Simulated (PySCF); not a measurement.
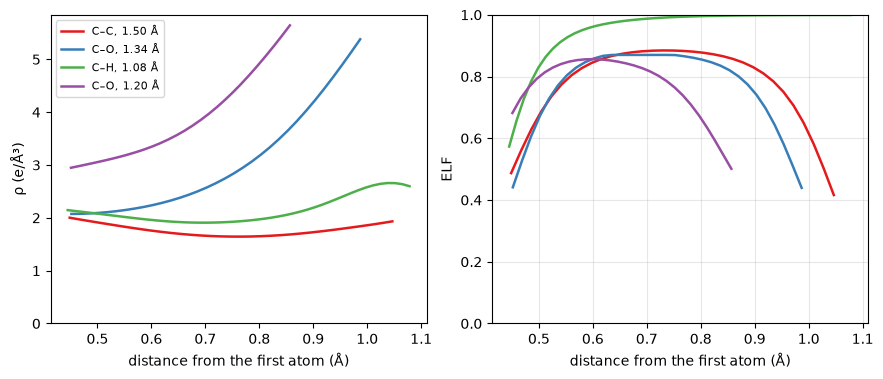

*C6H10O2 (SMILES CCC(=O)OC1CC1). Total electron density and electron localisation function along straight lines between neighbouring atoms. The curves leave out the atomic cores.*

Geometry: GFN2-xTB, NEB image 0 of 0 to 8.

Level of theory: PySCF 2.14.0, PBE0/pcSseg-1, SCF density, gas phase, non-relativistic.

```xyz
18

C    -3.1584   -0.4163    0.3746
C    -1.9628   -0.0529   -0.4966
C    -0.7450    0.2704    0.3410
O    -0.7668    0.7334    1.4504
O     0.3749   -0.0130   -0.3346
C     1.6126    0.2672    0.2843
C     2.7244    0.7405   -0.5968
C     2.7520   -0.6490   -0.0282
H    -4.0541   -0.5169   -0.2324
H    -2.9799   -1.3555    0.8922
H    -3.3193    0.3580    1.1201
H    -2.1885    0.8421   -1.0829
H    -1.7097   -0.8540   -1.1914
H     1.4939    0.6732    1.2816
H     3.4033    1.4808   -0.2040
H     2.5099    0.8452   -1.6485
H     3.4511   -0.8786    0.7603
H     2.5537   -1.4683   -0.7009
```

What kind of bonding do the profiles show?

C–C (1.50 Å): ρ is about 1.6 e/Å³ halfway; the ELF peaks at about 0.90 between the atoms (a covalent bond).
C–O (1.34 Å): ρ at the midpoint is about 2.4 e/Å³; the ELF peaks at about 0.85 between the atoms (a polar covalent bond).
C–H (1.08 Å): ρ is about 2 e/Å³ halfway; the ELF climbs to about 1 towards the hydrogen, as it does in any bond to H; an ordinary covalent bond to hydrogen.
C–O (1.20 Å): ρ is about 3.3 e/Å³ halfway; the ELF peaks at about 0.85 between the atoms (a multiple bond).

The PBE0/pcSseg-1 NMR shielding run behind this (18 atoms in its input) needed 84 s of wall time on one thread of Intel Xeon at 2.5 GHz, with a peak memory of 0.83 GiB. The host was shared with other jobs.
